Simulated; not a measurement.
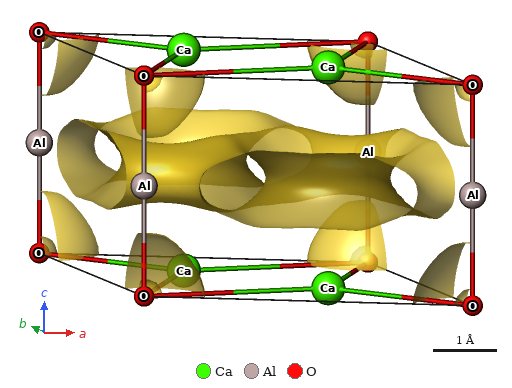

*Ca$_{2}$AlO. Isosurface of the ELF at 0.6 (yellow), seen slightly off an axis. Core shells and regions of very low density are left out. Sticks mark near contacts.*

Space group P6/mmm; a structure generated by program, which may or may not match a known phase; computed without spin polarisation.

All numbers below come from an electronic-structure code, DFT PBE, scalar-relativistic, plane waves, PAW.

Core electrons are frozen (PAW), and the valence fields are smoothed inside the atomic spheres.

```xyz
4
Lattice="5.3650 0.0000 0.0000 -2.6825 4.6462 0.0000 0.0000 0.0000 3.5615" Properties=species:S:1:pos:R:3 pbc="T T T"
Ca    0.0000    3.0975    0.0000
Ca    2.6825    1.5487    0.0000
Al    0.0000    0.0000    1.7807
O     0.0000    0.0000    0.0000
```

> What do the ELF domains correspond to?

The surface consists of one region on O in which the atom's valence shell and bonds are merged and sheets that run through the cell in two directions, counted in one cell of 4 atoms. Any copies at cell faces, edges or corners count once. Along the contacts the grid gives the following. Al–O (1.78 Å): the ELF peaks at about 0.85 in the valence shell of O, 0.6 Å from its nucleus, and is about 0.80 at the midpoint. Ca–O (3.10 Å): the ELF is about 0.05 at the midpoint: no shared electron pair shows on this line.

> Which way does charge flow, and how much by Bader's partition?

Electrons move from Ca towards O. Bader charges: Ca +1.03, Al −0.15 and O −1.90 e.

The PBE single point behind this (4 atoms in its input) took 2.2 min on one thread of Intel Xeon at 2.5 GHz (Skylake/Cascade Lake), with a peak memory of 0.62 GiB. Launch command: `dft run input.yaml --threads 1 --pin off --max-ram 2560MiB --backend cpu --events-out ev --progress --plain --runs-dir out`. The host was shared, so the time is rough. The program was a development build.
